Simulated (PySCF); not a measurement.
```xyz
16
charge 0, multiplicity 1
C    -2.7209    0.9278    1.0946
S    -2.2492   -0.8227    0.7398
O    -1.8364   -0.9280   -0.5787
O    -3.2186   -1.7345    1.2196
C    -0.8474   -1.1243    1.7925
C     0.3971   -1.3944    0.9085
B     1.6518   -0.4410    1.3709
F     2.9799   -0.5832    1.0586
F     1.3779    0.5161    2.2302
H    -1.9029    1.6097    0.8864
H    -3.3487    1.0426    0.1514
H    -3.1882    1.1131    2.0254
H    -0.8006   -0.4335    2.5713
H    -0.9691   -2.0698    2.3565
H     0.5863   -2.3563    0.6375
H    -0.0345   -0.8885    0.0157
```

Geometry: a frame of a GFN2-xTB molecular-dynamics simulation, not a minimum.

Describe the molecule in this file.

Formula C₃H₇BF₂O₂S. SMILES: `CS(=O)(=O)CCB(F)F`. It has no ring. Among its groups: sulfone. Coordination, clear cases only: 1 S tetrahedral; 1 C tetrahedral; 1 B trigonal planar.

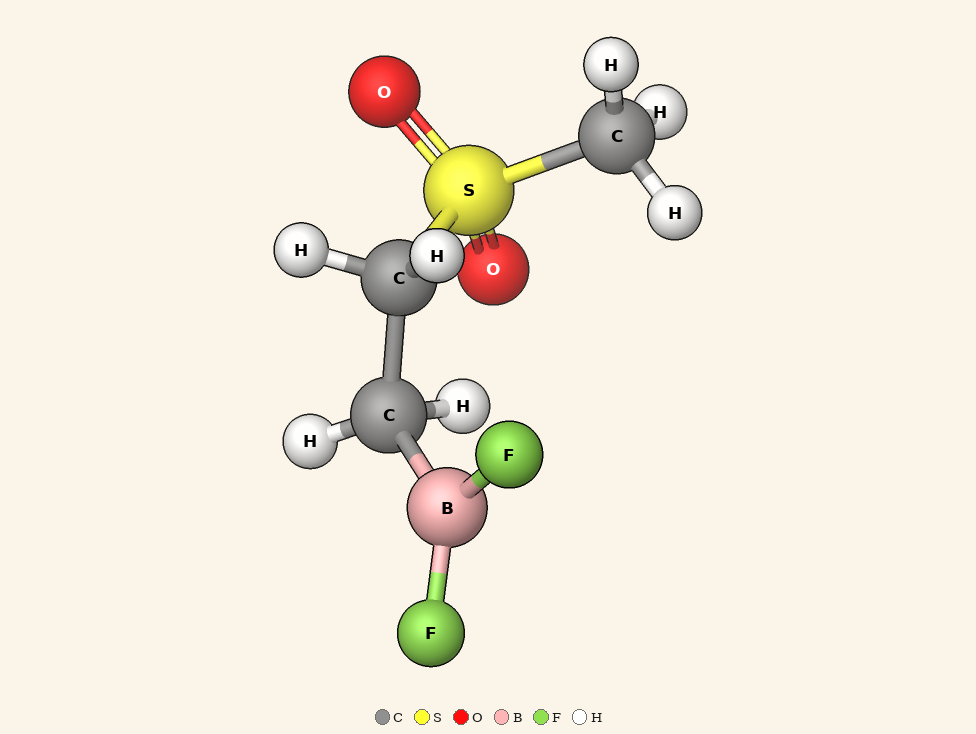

Run time: the PBE0/pcSseg-1 NMR shielding run behind this (16 atoms in its input) took 24 s of wall time on one thread of Arm Neoverse V2, with a peak memory of 0.89 GiB. The host was shared with other jobs.
